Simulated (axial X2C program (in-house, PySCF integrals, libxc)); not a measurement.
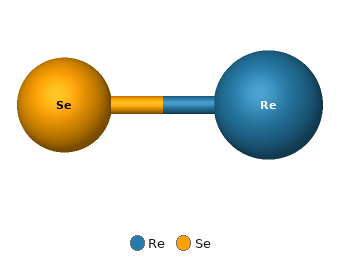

Figure 1. The molecule at the reference distance of 2.286 Å.

# ReSe⁻: relativistic diatomic calculation

- system: ReSe⁻, single determinant with Ω = 2.
- method: HF, two-component X2C with atomic mean-field Coulomb and Gaunt terms, Re dyall-acv3z, Se dyall-acv3z (cores contracted) (axial X2C program (in-house, PySCF integrals, libxc))

### The input
```
{"zs": [75, 34], "q": -1, "bas": ["dyall-acv3z", "dyall-acv3z"], "levels": ["PBE0", "HF", "r2SCAN"], "cc": true, "r0": 2.26, "thr": -2.0, "nmax": 90, "npts": 10, "nst": 2, "ntry": 6}
```

The line is the task of a batch: nuclear charges, charge, bases, the levels to run, a first guess of the distance and further settings. This report covers HF with spin-orbit coupling. The log is that of the reference distance 2.286 Å.

Launched within a batch (the task file carries these settings):
```bash
python <driver script> task.json out
```

### Log
```
two-component X2C + atomic mean field  HF
basis functions 312  fitting functions 1586  grid points 5800
iter        total energy     max residual
   1     -19115.010293829     1.09e+00
   2     -19115.073146542     1.99e-02
   3     -19115.080622051     1.44e-01
   4     -19115.085100344     6.00e-02
   5     -19115.088997593     4.92e-02
   6     -19115.090571085     5.57e-02
   7     -19115.091589817     2.27e-02
   8     -19115.091839639     5.62e-03
   9     -19115.091930719     9.99e-03
  10     -19115.092000005     3.67e-03
  11     -19115.092023952     1.46e-03
  12     -19115.092032058     1.44e-03
  13     -19115.092034239     4.19e-04
  14     -19115.092035135     2.72e-04
  15     -19115.092035688     4.61e-04
  16     -19115.092035957     1.86e-04
  17     -19115.092036050     2.50e-05
  18     -19115.092036083     7.45e-05
  19     -19115.092036095     4.01e-05
  20     -19115.092036099     6.37e-06
  21     -19115.092036100     1.05e-05
  22     -19115.092036101     7.72e-06
  23     -19115.092036101     1.65e-06
converged
one-electron -27461.38130155  Coulomb 8190.14383905  exact exchange -418.55799111  xc functional 0.00000000  nuclear repulsion 590.28953974  atomic mean-field constant -15.58612223
```

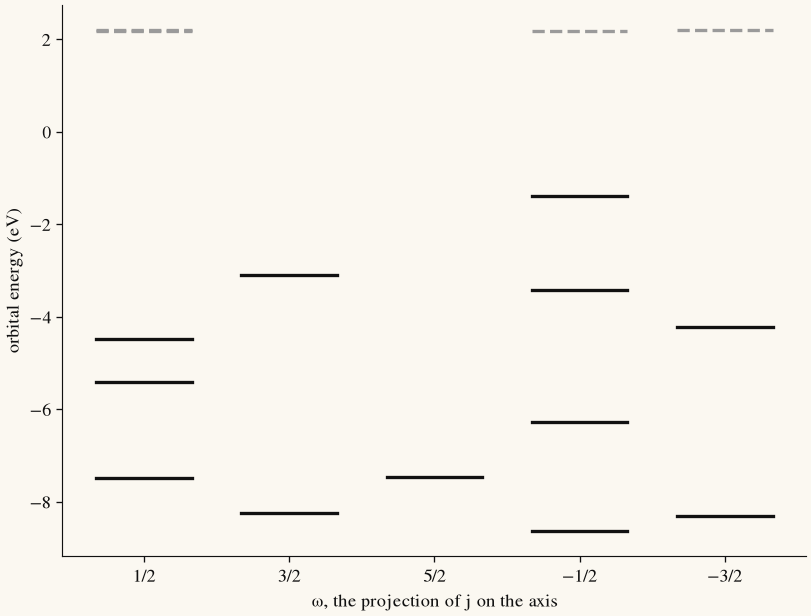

Figure 2. Orbital energies near the frontier at 2.29 Å, filled (solid) and empty (dashed). The highest filled spinor (−1/2; 53 % Re s, 31 % Re p) lies at −1.40 eV, the lowest empty one (1/2; 98 % Re p) at 2.17 eV.

### Outcome

- outcome: not converged in a step after the SCF shown
- hardware: 1 thread of INTEL XEON PLATINUM @ 2.10GHz (Emerald Rapids), 24 GiB of memory available, shared host
- wall time: 3.6 s
- peak memory: 1 GiB

### Diagnosis

The SCF whose log is shown converged, but a later step did not. The run therefore gave no full result. Hartree–Fock lacks correlation, so it usually binds too weakly.
